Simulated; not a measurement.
# Stretching a chain: linear C chain

Runs of a linear C chain, by PBE; each point is a run of its own.

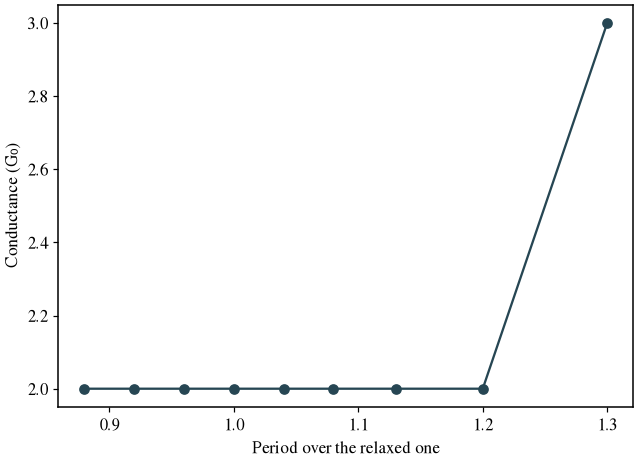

At the relaxed period the conductance is 2.00 G₀; squeezed to 0.88 of it the chain has 2.00 and drawn out to 1.30 it has 3.00. The atoms stay evenly spaced along the axis here, where a real chain might bend, pair up or break. The values count the open channels of a perfect chain, without contacts.

Values given without a source come from calculations.

Measured cost of this study's runs, whether or not they are used above (SCF and transmission, PBE, spin-polarised, C, 1 atom, cutoff 420 eV), all on 4 threads of Arm Neoverse V2, shared host:

| k-mesh | wall time |
| --- | --- |
| 1×1×71 | 9.9 s |
| 1×1×68 | 8.9 s |
| 1×1×65 | 7.8 s |
| 1×1×63 | 8.1 s |
| 1×1×60 | 7.6 s |
| 1×1×58 | 7.1 s |
| 1×1×56 | 7.9 s |
| 1×1×52 | 8.3 s |
| 1×1×48 | 11 s |
